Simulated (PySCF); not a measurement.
**C₅H₅Hf (charge +3): density, localisation and related maps**

The calculation's input:

```
mol = gto.M(atom='''
Hf    -0.00000    -0.00000    -0.58499
C      1.21973    -0.00000     1.46102
C      0.37692     1.16003     1.46102
C     -0.98678     0.71694     1.46102
C     -0.98679    -0.71694     1.46102
C      0.37691    -1.16004     1.46102
H      2.32500    -0.00001     1.47330
H      0.71847     2.21121     1.47330
H     -1.88096     1.36661     1.47330
H     -1.88097    -1.36660     1.47330
H      0.71846    -2.21121     1.47330''',
    basis={'Hf': 'def2-SVP', 'C': 'def2-SVP', 'H': 'def2-SVP'},
    ecp={'Hf': 'def2-SVP'},
    charge=3, spin=0)
mf = dft.RKS(mol, xc='PBE0')
mf.grids.atom_grid = (75, 302)  # f atoms: at least (60, 302), unpruned
mf = mf.density_fit()  # Hf def2-universal-JKFIT, C def2-universal-JKFIT, H def2-universal-JKFIT
mf.conv_tol = 1e-09; mf.max_cycle = 55
mf.kernel(dm0)
```

Launched as:

```sh
OMP_NUM_THREADS=2 python run.py
```

Core potentials replace the inner electrons of Hf.

These are results of PySCF 2.14.0, RKS PBE0, Hf def2-SVP with ECP60, C def2-SVP, H def2-SVP; non-relativistic Hamiltonian with scalar-relativistic core potentials where named; density fitting, not measurements.

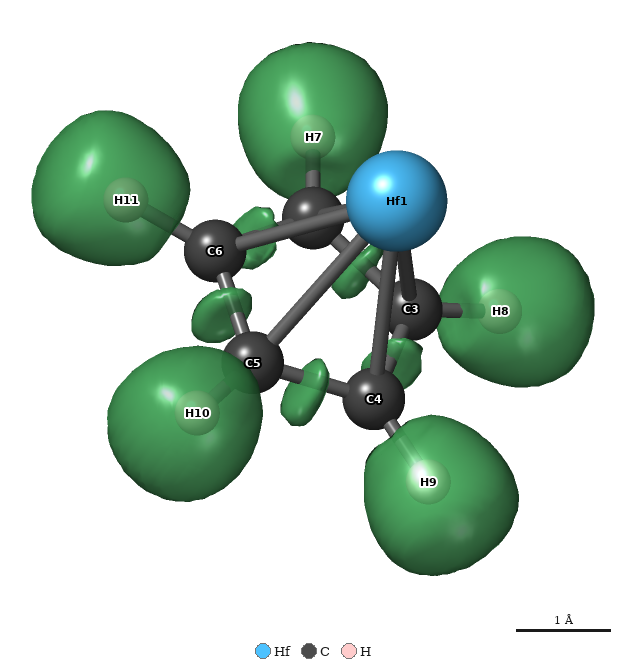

Figure 1. Isosurface of the ELF at 0.9 (green), seen at an oblique angle. Only the valence region is drawn (cores and ρ < 0.01 e/Å³ removed).

Describe the localisation domains.

Answer. At this value the surface marks out five regions between bonded C–C atoms (shared pairs) and five regions around hydrogen nuclei.


C–C (1.43 Å): the ELF peaks at about 0.95 between the atoms, as expected for a covalent bond. C–Hf (2.38 Å): the ELF peaks at about 0.65 in the valence shell of C, 0.8 Å from its nucleus, and is about 0.30 at the midpoint.

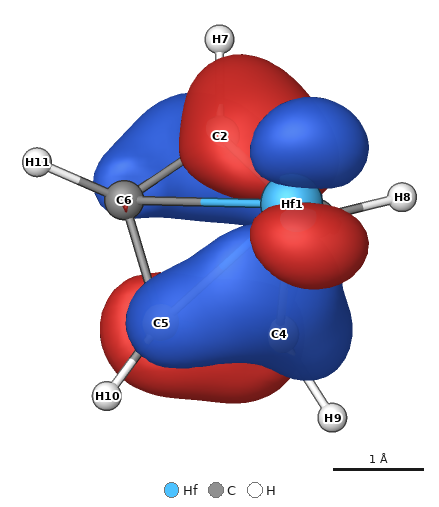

Figure 2. The HOMO at ±0.15 Å⁻³ᐟ² (red and blue are the two phases), seen at a tilt.

Where does this orbital lie, and at what energy?

Answer. Its weight (Hirshfeld) is mainly on Hf1 (about 30 %), C2 (about 20 %), C4 (about 20 %), C5 (about 20 %), C3 (about 5 %) and C6 (about 5 %). It is one of a degenerate set, so its orientation is arbitrary. Its energy is −24.27 eV.

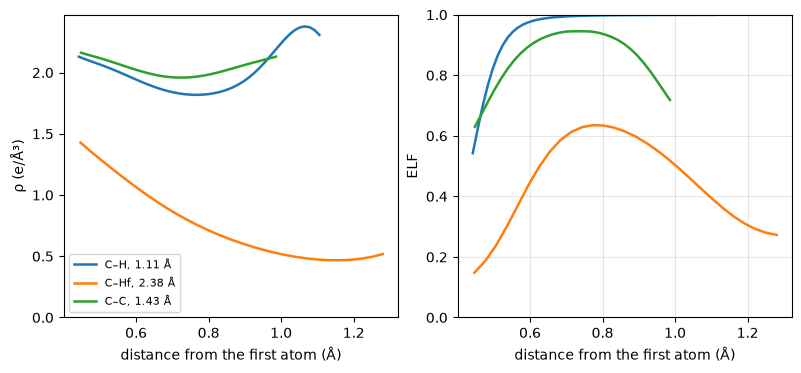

Figure 3. Electron density and ELF along straight lines between neighbouring atoms. The curves leave out the atomic cores.

What can be read from the curves?

Answer. C–H (1.11 Å): ρ is about 2 e/Å³ halfway; the ELF climbs to about 1 towards the hydrogen, as it does in any bond to H; an ordinary covalent bond to hydrogen.
C–Hf (2.38 Å): ρ at the midpoint is about 0.47 e/Å³; the ELF peaks at about 0.65 in the valence shell of C, 0.8 Å from its nucleus, and is about 0.30 at the midpoint.
C–C (1.43 Å): the density is about 2 e/Å³ at the midpoint; the ELF peaks at about 0.95 between the atoms: a covalent bond.

Time and hardware: the PySCF run behind this (11 atoms in its input) took 43 s of wall time on 2 threads of Arm Neoverse V1. The host was shared with other jobs, which can slow a run.
